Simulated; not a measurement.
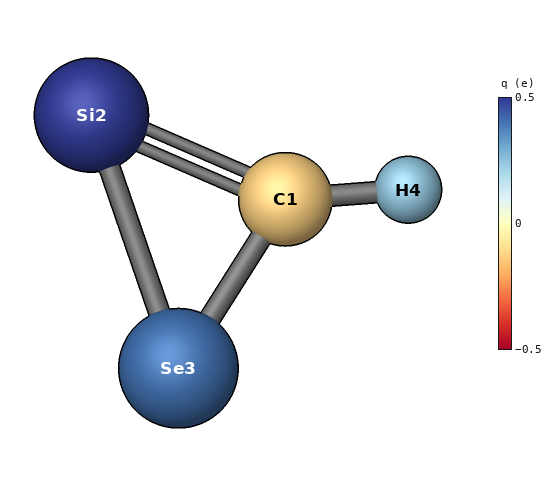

Atoms are coloured by their Mulliken charges. State: charge +1, singlet. The geometry was computed by an optimisation with PBE0-D4/def2-TZVP. No frequency run is at hand to confirm it as a minimum. Properties computed with RKS PBE0-D4/def2-TZVP.

Give the Mulliken charges atom by atom.

```
atom  value (e)
  C1      −0.13
 Si2       0.49
 Se3       0.40
  H4       0.24
```

Mulliken values depend strongly on the basis set and can even reverse the polarity of a bond.

Run time: the PBE0-D4/def2-TZVP relaxation behind this (4 atoms in its input) took 17 s (wall time) on 2 threads of Arm Neoverse V1. The host was shared, so the time is rough. The program was a development build.
